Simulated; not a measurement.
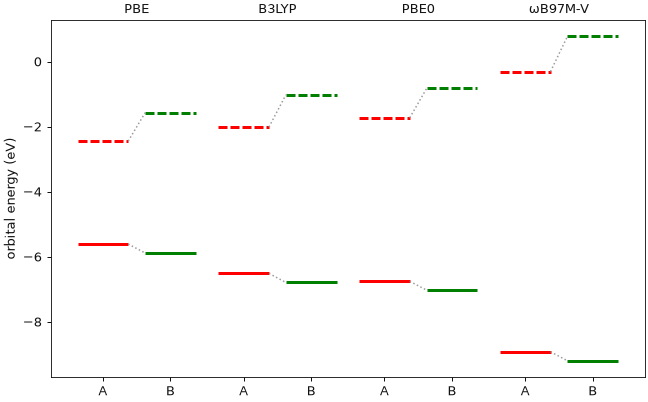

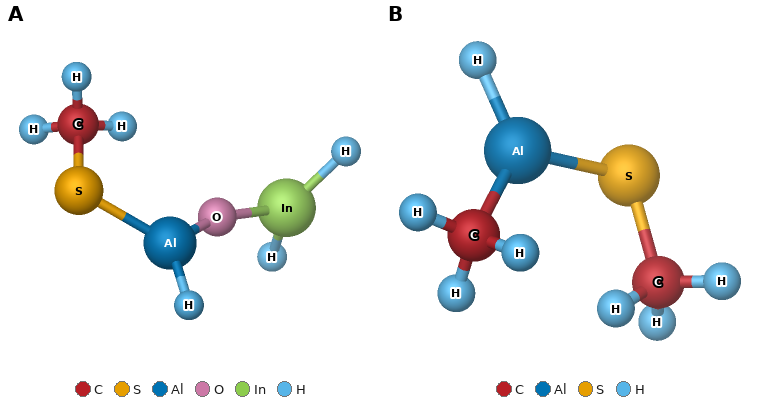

One change: A, CH₆AlInOS (SMILES C[S][AlH][O][InH2]), becomes B, C₂H₇AlS (SMILES [CH3][AlH][S]C). InH₂O (bound through O) on Al is replaced by CH₃. HOMO (solid) and LUMO (dashed) computed in def2-TZVPP at PBE0-D4/def2-TZVP geometries, both minima by their frequencies, gas phase. Empty levels above zero depend strongly on the basis.

### What does the change do to HOMO and LUMO?

PBE: the HOMO falls by 0.27 eV, the LUMO rises by 0.87 eV, and the separation goes from 3.16 to 4.31 eV. B3LYP: the HOMO falls by 0.28 eV, the LUMO rises by 0.99 eV, and the separation goes from 4.50 to 5.77 eV. PBE0: the HOMO falls by 0.27 eV, the LUMO rises by 0.90 eV, and the separation goes from 5.03 to 6.20 eV. ωB97M-V: the HOMO falls by 0.28 eV, the LUMO rises by 1.08 eV, and the separation goes from 8.61 to 9.97 eV.

### Do the functionals agree on the effect?

They agree on the direction for both levels; the HOMO shift lies between −0.28 and −0.27 eV and the LUMO shift between 0.87 and 1.08 eV, while the separations themselves differ by up to 5.7 eV between functionals.

Known limits of this run: core potentials past krypton; spin-orbit coupling is left out, and with In it can shift these values; one conformer of each flexible molecule.
